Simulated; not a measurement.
# Match the bands to the compounds

WSeS and WTeSe in single layers of one structure, both computed with LDA. They differ in one element alone, S and Te, which stand in one column of the periodic table. Each panel has its zero at its own valence-band top.

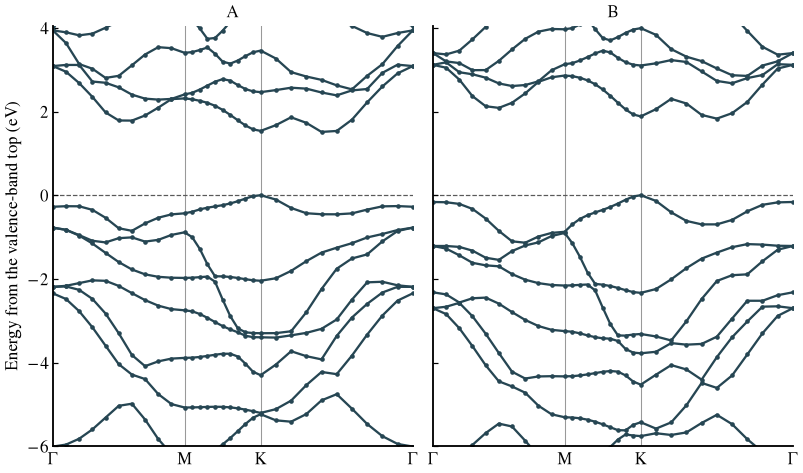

**Which panel shows which compound? The gap falls down the column in these runs.**

A is WTeSe and B is WSeS.

| compound | a (Å) | gap on the path (eV) | kind | valence top | conduction bottom |
| --- | --- | --- | --- | --- | --- |
| WSeS | 3.19 | 1.83 | indirect | K | between K and Γ (about 50 % of the way from K) |
| WTeSe | 3.36 | 1.51 | indirect | K | between K and Γ (about 40 % of the way from K) |

Both gaps are indirect on this path. Spin–orbit coupling is left out, which matters most for the heaviest of them.

Measured cost of the runs behind these results (SCF and bands, LDA, 3 atoms, cutoff 420 eV), on shared hosts:

| formula | k-mesh | hardware | wall time |
| --- | --- | --- | --- |
| WSeS | 9×9×1 | 1 × NVIDIA H100 80GB HBM3 (shared by up to 6 runs) with 3 threads of AMD EPYC 7R13 (Zen 3) | 6.7 s |
| TeWSe | 6×6×1 | 8 threads of Arm Neoverse V1 | 2.8 s |
